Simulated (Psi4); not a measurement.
**CH2BrI (bromoiodomethane): PBE/def2-SVP (core potential)**

What is the vertical singlet–triplet gap of CH2BrI (bromoiodomethane) at PBE/def2-SVP (core potential)? 

Program for the calculation: Psi4 1.11.

9 further runs of the same task are left out: 9 that didn't finish.

**1. The structure to begin with**

CH2BrI: 5 atoms, total charge 0, spin state singlet. SMILES: `BrCI`. The shape is that of a PBE0-D4/def2-TZVP optimisation.

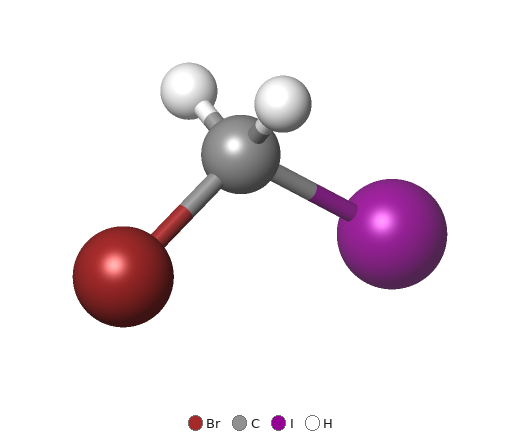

The structure, seen from a chosen angle (bromine red, carbon grey, iodine purple, hydrogen white).

**2. Energy and gradient at PBE/def2-SVP (core potential)**

The input, calc.in:

```
memory 1600 mb

molecule molecule1 {
  Br
  C 1 r2
  I 2 r3 1 a3
  H 2 r4 1 a4 3 d4
  H 2 r5 4 a5 1 d5

  r2 = 1.919805
  r3 = 2.125967
  a3 = 114.45125
  r4 = 1.083782
  a4 = 108.02137
  d4 = -119.42951
  r5 = 1.083844
  a5 = 111.84543
  d5 = 118.73829
  symmetry c1
  no_reorient
  no_com
}

set {
  basis def2-SVP
  puream true
  e_convergence 1e-09
  d_convergence 1e-08
  scf_type pk
  dft_radial_points 99
  dft_spherical_points 590
}

result, w = gradient('pbe', return_wfn=True)
oeprop(w, 'MAYER_INDICES', 'WIBERG_LOWDIN_INDICES', 'DIPOLE', title='PBE')
```

Command:

```bash
$ psi4 -i calc.in -o calc.out -n 1
```

calc.out:

```text
[...]
    !!!  WARNING: ECP capability is in beta. Please check occupations closely.  !!!
[...]
  Running in c1 symmetry.
[...]
  Nuclear repulsion =  262.313254477859687
[...]
  Multiplicity = 1
[...]
  Nalpha       = 34
  Nbeta        = 34
[...]
    Number of basis functions: 82
[...]
   @RKS iter   1: -2909.85307774438297   -3.63242e+00   1.82408e-02 DIIS/ADIIS
[...]
   @RKS iter  12: -2910.35909619821268    1.81899e-12   1.61365e-09 DIIS
[...]
    Orbital Energies [Eh]
    ---------------------
    Doubly Occupied:
       1A   -480.944457     2A    -61.785483     3A    -55.716701
       4A    -55.712276     5A    -55.712071     6A     -9.991457
       7A     -8.411112     8A     -6.613955     9A     -6.293568
      10A     -6.278732    11A     -6.278045    12A     -4.685901
      13A     -4.669135    14A     -4.668568    15A     -2.494718
      16A     -2.491068    17A     -2.490561    18A     -2.479559
      19A     -2.479554    20A     -1.822594    21A     -1.817759
      22A     -1.817285    23A     -1.803581    24A     -1.803580
      25A     -0.761844    26A     -0.667023    27A     -0.579169
      28A     -0.430873    29A     -0.388437    30A     -0.362958
      31A     -0.257176    32A     -0.253828    33A     -0.233042
      34A     -0.231843
[...]
  @RKS Final Energy: -2910.35909619821268
   => Energetics <=
    Nuclear Repulsion Energy =            262.3132544778596866
    One-Electron Energy =               -4675.1845249018442701
    Two-Electron Energy =                1621.7643328596250285
    DFT Exchange-Correlation Energy =    -119.2521586338535826
    Empirical Dispersion Energy =           0.0000000000000000
    VV10 Nonlocal Energy =                  0.0000000000000000
    Total Energy =                      -2910.3590961982126828
[...]
  -Total Gradient:
     Atom            X                  Y                   Z
    ------   -----------------  -----------------  -----------------
       1        0.000003984075    -0.001455815705     0.008298484737
       2       -0.000045101724     0.002881911657     0.007206510848
       3        0.000002130896     0.011290408344    -0.006676989637
       4        0.010152145712    -0.006374500348    -0.004415049450
       5       -0.010113162472    -0.006354956373    -0.004405119667
[...]
 Multipole Moments:
 ------------------------------------------------------------------------------------
     Multipole            Electronic (a.u.)      Nuclear  (a.u.)        Total (a.u.)
 ------------------------------------------------------------------------------------
 L = 1.  Multiply by 2.5417464519 to convert [e a0] to [Debye]
 Dipole X            :         -0.0001744            0.0002077            0.0000333
 Dipole Y            :        -53.0636863           53.4460258            0.3823394
 Dipole Z            :         61.5478226          -61.2472798            0.3005428
 Magnitude           :                                                    0.4863223
[...]
```

It took 11 s on 1 thread of Intel Xeon 6975P-C (Granite Rapids), shared host; peak memory 0.81 GiB.

**3. The triplet: a single-point energy at UPBE/def2-SVP (core potential)**

The input, input.json:

```json
{
  "schema_name": "qcschema_input",
  "schema_version": 1,
  "molecule": {
    "schema_name": "qcschema_molecule",
    "schema_version": 2,
    "symbols": ["Br", "C", "I", "H", "H"],
    "geometry": [-3.41586894, -0.17234302, 0.67141969, 0.05215644, 0.15420165, -0.34241837, 2.69172589, -1.47285254, 2.2121134, 0.48736037, 2.15088628, -0.47791174, 0.2787346, -0.79897621, -2.1410597],
    "molecular_charge": 0,
    "molecular_multiplicity": 3,
    "fix_symmetry": "c1"
  },
  "driver": "energy",
  "model": {
    "method": "pbe",
    "basis": "def2-SVP"
  },
  "keywords": {
    "reference": "uks",
    "puream": true,
    "e_convergence": 1e-09,
    "d_convergence": 1e-06,
    "scf_type": "pk",
    "dft_radial_points": 99,
    "dft_spherical_points": 590,
    "maxiter": 100,
    "soscf": true,
    "soscf_start_convergence": 0.001
  }
}
```

Command:

```bash
$ psi4 --qcschema input.json -n 1 --memory 1600MB
```

stdout:

```text
[...]
    !!!  WARNING: ECP capability is in beta. Please check occupations closely.  !!!
[...]
  Running in c1 symmetry.
[...]
  Nuclear repulsion =  262.313269371366061
[...]
  Multiplicity = 3
[...]
  Nalpha       = 35
  Nbeta        = 33
[...]
    Number of basis functions: 82
[...]
   @UKS iter   1: -2909.41538236226870   -3.18687e+00   1.88539e-02 ADIIS/DIIS
[...]
   @UKS iter  18: -2910.21055160496780   -3.77895e-10   1.97051e-07 SOKS, nmicro=conv
[...]
   @S^2 Observed:                2.002290102E+00
[...]
    Orbital Energies [Eh]
    ---------------------
    Alpha Occupied:
       1A   -480.956234     2A    -61.796426     3A    -55.726998
       4A    -55.724765     5A    -55.722831     6A     -9.927454
       7A     -8.422242     8A     -6.638965     9A     -6.301747
      10A     -6.294002    11A     -6.288224    12A     -4.708491
      13A     -4.699711    14A     -4.690547    15A     -2.504329
      16A     -2.503171    17A     -2.498824    18A     -2.493077
      19A     -2.492529    20A     -1.847167    21A     -1.846045
      22A     -1.838378    23A     -1.831281    24A     -1.830221
      25A     -0.761521    26A     -0.683724    27A     -0.577493
      28A     -0.409018    29A     -0.385377    30A     -0.361607
      31A     -0.283808    32A     -0.268440    33A     -0.262272
      34A     -0.248205    35A     -0.088604
[...]
  @UKS Final Energy: -2910.21055160496780
   => Energetics <=
    Nuclear Repulsion Energy =            262.3132693713660615
    One-Electron Energy =               -4674.4714303690980159
    Two-Electron Energy =                1621.2180517194683489
    DFT Exchange-Correlation Energy =    -119.2704423267042415
    Empirical Dispersion Energy =           0.0000000000000000
    VV10 Nonlocal Energy =                  0.0000000000000000
    Total Energy =                      -2910.2105516049678045
[...]
 Multipole Moments:
 ------------------------------------------------------------------------------------
     Multipole            Electronic (a.u.)      Nuclear  (a.u.)        Total (a.u.)
 ------------------------------------------------------------------------------------
 L = 1.  Multiply by 2.5417464519 to convert [e a0] to [Debye]
 Dipole X            :         74.9349665          -73.8919149            1.0430517
 Dipole Y            :        -20.4133549           20.4521528            0.0387979
 Dipole Z            :         26.8078172          -27.0074139           -0.1995966
 Magnitude           :                                                    1.0626857
[...]
```

The result, in JSON:

```text
{
 "driver": "energy",
 "model": {
  "method": "pbe",
  "basis": "def2-SVP"
 },
 "success": true,
 "return_result": -2910.210551604968,
 "properties": {
  "calcinfo_nbasis": 82,
  "calcinfo_nmo": 82,
  "calcinfo_nalpha": 35,
  "calcinfo_nbeta": 33,
  "calcinfo_natom": 5,
  "nuclear_repulsion_energy": 262.31326937136606,
  "return_energy": -2910.210551604968,
  "scf_one_electron_energy": -4674.471430369098,
  "scf_two_electron_energy": 1621.2180517194683,
  "scf_xc_energy": -119.27044232670424,
  "scf_dipole_moment": [1.043051665587953, 0.0387979113554735, -0.19959663638690373],
  "scf_total_energy": -2910.210551604968,
  "scf_iterations": 18
 }
}
```

It took 57 s on 1 thread of Intel Xeon 6975P-C (Granite Rapids), shared host; peak memory 0.81 GiB.

**4. Results**

Level: PBE/def2-SVP (core potential).

```
                                        quantity           value
                           singlet: total energy  -2910.35910 Eh
                          singlet: dipole moment          1.24 D
                            singlet: HOMO energy        -6.31 eV
                            singlet: LUMO energy        -2.24 eV
                          singlet: HOMO–LUMO gap         4.07 eV
               singlet: largest force on an atom      0.675 eV/Å
                           triplet: total energy  -2910.21055 Eh
                          triplet: dipole moment          2.70 D
     triplet: HOMO energy (highest over α and β)        -2.41 eV
                                   triplet: ⟨S²⟩           2.002
vertical energy of the triplet above the singlet        4.042 eV
```

What this shows: At this shape the triplet lies 4.04 eV (390 kJ/mol) above the singlet. The largest force (singlet) is 0.67 eV/Å: the shape isn't a stationary point for this species at this level.
